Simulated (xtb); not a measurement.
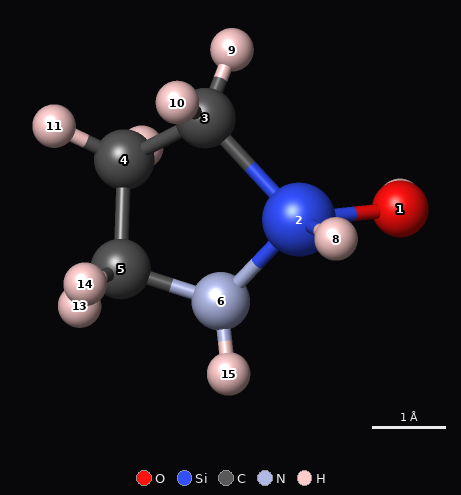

The input geometry (ball-and-stick view, seen on its broad side; atoms are numbered from 1 in the order of the input).

C3H9NOSi: energy and gradient calculation

- system: C3H9NOSi
- method: GFN1-xTB (xtb 6.7.1)

The geometry comes from this level: GFN2-xTB.

### Input file (mol.xyz)
```
15
C3H9NOSi
O     -0.47113000    -0.98374000     2.44717000
Si    -0.18951000     0.19421000     1.36059000
C      1.29249000     0.04044000     0.17574000
C      0.66042000    -0.27520000    -1.18174000
C     -0.69857000     0.41990000    -1.23064000
N     -1.31505000     0.16796000     0.05724000
H     -0.61959000    -1.88202000     2.16208000
H     -0.14236000     1.35686000     2.23835000
H      2.02514000    -0.71638000     0.44841000
H      1.82534000     0.98864000     0.11981000
H      1.28926000     0.03794000    -2.01650000
H      0.49788000    -1.35166000    -1.26164000
H     -1.32471000     0.01368000    -2.03135000
H     -0.56426000     1.49554000    -1.41543000
H     -2.26536000     0.49382000     0.12791000
```

Run on 1 thread of Intel Xeon @ 2.90GHz (Ice Lake), 64 GiB of memory available, shared host.

Launch command:
```bash
xtb mol.xyz --gfn 1 --json --grad -P 1 | tee run.log
```

### Log
```
* xtb version 6.7.1
   ID    Z sym.   atoms
    1    8 O      1
    2   14 Si     2
    3    6 C      3-5
    4    7 N      6
    5    1 H      7-15

           -------------------------------------------------
          |                Calculation Setup                |
           -------------------------------------------------

          program call               : xtb mol.xyz --gfn 1 --json --grad -P 1
          coordinate file            : mol.xyz
          omp threads                :                     1

           -------------------------------------------------
          |                 G F N 1 - x T B                 |
           -------------------------------------------------

      * Hamiltonian:
        H0-scaling (s, p, d)           1.850000    2.250000    2.000000
        zeta-weighting                 0.000000
      * Dispersion:
        s8                             2.400000
        a1                             0.630000
        a2                             5.000000
        s9                             0.000000
      * Repulsion:
        kExp                           1.500000
        rExp                           1.000000
      * Coulomb:
        alpha                          2.000000
        third order                    atomic
        anisotropic                    false
      * Halogen bond correction:
        rad-scale                      1.300000
        damping                        0.440000

          ...................................................
          :                      SETUP                      :
          :.................................................:
          :  # basis functions                  48          :
          :  # atomic orbitals                  47          :
          :  # shells                           31          :
          :  # electrons                        36          :
          :  # halogen bonds                     0          :
          :  max. iterations                   250          :
          :  Hamiltonian                  GFN1-xTB          :
          :  restarted?                      false          :
          :  GBSA solvation                  false          :
          :  PC potential                    false          :
          :  electronic temp.          300.0000000     K    :
          :  accuracy                    1.0000000          :
          :  -> integral cutoff          0.2500000E+02      :
          :  -> integral neglect         0.1000000E-07      :
          :  -> SCF convergence          0.1000000E-05 Eh   :
          :  -> wf. convergence          0.2000000E-04 e    :
          :  Broyden damping             0.4000000          :
          :  net charge                          0          :
          :  unpaired electrons                  0          :
          ...................................................

 iter      E             dE          RMSdq      gap      omega  full diag
   1    -21.2501063 -0.212501E+02  0.779E+00    6.28       0.0  T
   2    -21.2707694 -0.206631E-01  0.470E+00    6.89       1.0  T
   3    -21.2683417  0.242766E-02  0.505E-01    6.60       1.0  T
   4    -21.2717499 -0.340814E-02  0.187E-01    6.84       1.0  T
   5    -21.2724556 -0.705724E-03  0.313E-02    6.79       1.0  T
   6    -21.2724581 -0.250699E-05  0.102E-02    6.80       2.5  T
   7    -21.2724583 -0.261627E-06  0.135E-03    6.80      19.1  T
   8    -21.2724584 -0.897581E-08  0.359E-04    6.80      72.0  T
   9    -21.2724584 -0.404764E-09  0.643E-05    6.80     401.4  T
  10    -21.2724584 -0.111129E-10  0.103E-05    6.80    2505.7  T

   *** convergence criteria satisfied after 10 iterations ***

         #    Occupation            Energy/Eh            Energy/eV
      -------------------------------------------------------------
         1        2.0000           -0.7630569             -20.7638
       ...           ...                  ...                  ...
        12        2.0000           -0.5031527             -13.6915
        13        2.0000           -0.4830536             -13.1446
        14        2.0000           -0.4730825             -12.8732
        15        2.0000           -0.4602788             -12.5248
        16        2.0000           -0.4485933             -12.2068
        17        2.0000           -0.4128694             -11.2347
        18        2.0000           -0.3880544             -10.5595 (HOMO)
        19                         -0.1382445              -3.7618 (LUMO)
        20                         -0.1347059              -3.6655
        21                         -0.1165756              -3.1722
        22                         -0.1058492              -2.8803
        23                         -0.0920778              -2.5056
       ...                                ...                  ...
        47                          1.4694636              39.9861
      -------------------------------------------------------------
                  HL-Gap            0.2498099 Eh            6.7977 eV
             Fermi-level           -0.2631494 Eh           -7.1607 eV

 SCC (total)                   0 d,  0 h,  0 min,  0.014 sec
 SCC setup                      ...        0 min,  0.000 sec (  0.608%)
 Dispersion                     ...        0 min,  0.000 sec (  0.328%)
 classical contributions        ...        0 min,  0.000 sec (  0.142%)
 integral evaluation            ...        0 min,  0.003 sec ( 24.779%)
 iterations                     ...        0 min,  0.003 sec ( 24.509%)
 molecular gradient             ...        0 min,  0.007 sec ( 48.642%)
 printout                       ...        0 min,  0.000 sec (  0.930%)

         :::::::::::::::::::::::::::::::::::::::::::::::::::::
         ::                     SUMMARY                     ::
         :::::::::::::::::::::::::::::::::::::::::::::::::::::
         :: total energy             -21.053510491027 Eh    ::
         :: gradient norm              0.037903324194 Eh/a0 ::
         :: HOMO-LUMO gap              6.797674579826 eV    ::
         ::.................................................::
         :: SCC energy               -21.272458352986 Eh    ::
         :: -> electrostatic           0.054053075257 Eh    ::
         :: repulsion energy           0.224795184659 Eh    ::
         :: dispersion energy         -0.005847322699 Eh    ::
         :: halogen bond corr.         0.000000000000 Eh    ::
         :: add. restraining           0.000000000000 Eh    ::
         :: total charge               0.000000000000 e     ::
         :::::::::::::::::::::::::::::::::::::::::::::::::::::

           -------------------------------------------------
          |                Property Printout                |
           -------------------------------------------------

    * Orbital Energies and Occupations

         #    Occupation            Energy/Eh            Energy/eV
      -------------------------------------------------------------
         1        2.0000           -0.7630569             -20.7638
       ...           ...                  ...                  ...
         6        2.0000           -0.5800940             -15.7852
         7        2.0000           -0.5645167             -15.3613
         8        2.0000           -0.5476104             -14.9012
         9        2.0000           -0.5453813             -14.8406
        10        2.0000           -0.5361654             -14.5898
        11        2.0000           -0.5083107             -13.8318
        12        2.0000           -0.5031527             -13.6915
        13        2.0000           -0.4830536             -13.1446
        14        2.0000           -0.4730825             -12.8732
        15        2.0000           -0.4602788             -12.5248
        16        2.0000           -0.4485933             -12.2068
        17        2.0000           -0.4128694             -11.2347
        18        2.0000           -0.3880544             -10.5595 (HOMO)
        19                         -0.1382445              -3.7618 (LUMO)
        20                         -0.1347059              -3.6655
        21                         -0.1165756              -3.1722
        22                         -0.1058492              -2.8803
        23                         -0.0920778              -2.5056
        24                         -0.0828031              -2.2532
        25                         -0.0619854              -1.6867
        26                         -0.0583420              -1.5876
        27                         -0.0423449              -1.1523
        28                         -0.0389789              -1.0607
        29                         -0.0194439              -0.5291
       ...                                ...                  ...
        47                          1.4694636              39.9861
      -------------------------------------------------------------
                  HL-Gap            0.2498099 Eh            6.7977 eV
             Fermi-level           -0.2631494 Eh           -7.1607 eV

  Mulliken/CM5 charges         n(s)   n(p)   n(d)
     1O    -0.51036 -0.68774   1.653  4.857  0.000
     2Si    0.41129  0.28885   1.085  1.606  0.897
     3C    -0.14792 -0.21521   1.017  3.131  0.000
     4C    -0.03669 -0.13527   1.027  3.010  0.000
     5C     0.09884  0.05542   1.002  2.899  0.000
     6N    -0.43080 -0.75394   1.439  3.992  0.000
     7H     0.36417  0.54676   0.636  0.000  0.000
     8H    -0.05232  0.04114   1.052  0.000  0.000
     9H     0.02867  0.08671   0.971  0.000  0.000
    10H     0.02903  0.08824   0.971  0.000  0.000
    11H     0.01157  0.06658   0.988  0.000  0.000
    12H     0.01894  0.07782   0.981  0.000  0.000
    13H     0.00646  0.07009   0.994  0.000  0.000
    14H     0.00734  0.07125   0.993  0.000  0.000
    15H     0.20179  0.39930   0.798  0.000  0.000

Wiberg/Mayer (AO) data.
largest (>0.10) Wiberg bond orders for each atom

 ---------------------------------------------------------------------------
     #   Z sym  total        # sym  WBO       # sym  WBO       # sym  WBO
 ---------------------------------------------------------------------------
     1   8 O    2.242 --     2 Si   1.355     7 H    0.830
     2  14 Si   4.731 --     1 O    1.355     6 N    1.257     3 C    0.982
                             8 H    0.932
     3   6 C    3.953 --     4 C    0.986     2 Si   0.982     9 H    0.955
                            10 H    0.949
     4   6 C    3.999 --     5 C    1.004     3 C    0.986    12 H    0.981
                            11 H    0.980
     5   6 C    3.975 --     4 C    1.004    13 H    0.980    14 H    0.980
                             6 N    0.955
     6   7 N    3.229 --     2 Si   1.257     5 C    0.955    15 H    0.923
     7   1 H    0.875 --     1 O    0.830
     8   1 H    0.995 --     2 Si   0.932
     9   1 H    1.004 --     3 C    0.955
    10   1 H    1.004 --     3 C    0.949
    11   1 H    1.010 --     4 C    0.980
    12   1 H    1.007 --     4 C    0.981
    13   1 H    1.015 --     5 C    0.980
    14   1 H    1.008 --     5 C    0.980
    15   1 H    0.962 --     6 N    0.923
 ---------------------------------------------------------------------------

Topologies differ in total number of bonds
Writing topology from bond orders to xtbtopo.mol

 dipole moment from electron density (au)
     X       Y       Z
  -0.3222  -0.3494  -0.7205  total (Debye):    2.194

           -------------------------------------------------
          | TOTAL ENERGY              -21.053510491027 Eh   |
          | GRADIENT NORM               0.037903324194 Eh/α |
          | HOMO-LUMO GAP               6.797674579826 eV   |
           -------------------------------------------------

------------------------------------------------------------------------
------------------------------------------------------------------------
 total:
 *  cpu-time:     0 d,  0 h,  0 min,  0.021 sec
 * ratio c/w:     1.000 speedup
 SCF:
 *  cpu-time:     0 d,  0 h,  0 min,  0.014 sec
 * ratio c/w:     1.000 speedup
```

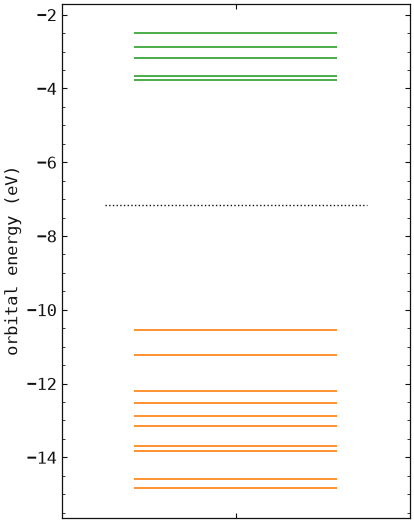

Orbital energies near the frontier; the dotted line parts filled from empty levels, and levels within 0.02 eV of each other stand side by side. Highest filled −10.56 eV, lowest empty −3.76 eV, 6.80 eV apart.

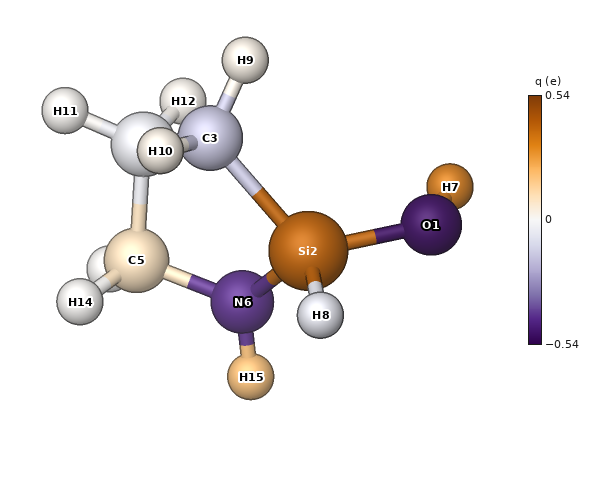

Mulliken charges, as the colour of each atom (ball-and-stick view, seen at a tilt; atoms are numbered from 1 in the order of the input). By element: O −0.51, Si +0.41, C −0.15 to +0.10, N −0.43 and H −0.05 to +0.36 e.

### Summary

- outcome: converged
- electrons treated: 36
- total energy: −21.053510 hartree
- dispersion energy: −0.005847 hartree
- basis functions: 48
- largest force: 0.952 eV/Å
- HOMO: −10.56 eV
- LUMO: −3.76 eV
- dipole moment: 2.19 D
- peak memory: 0.069 GiB
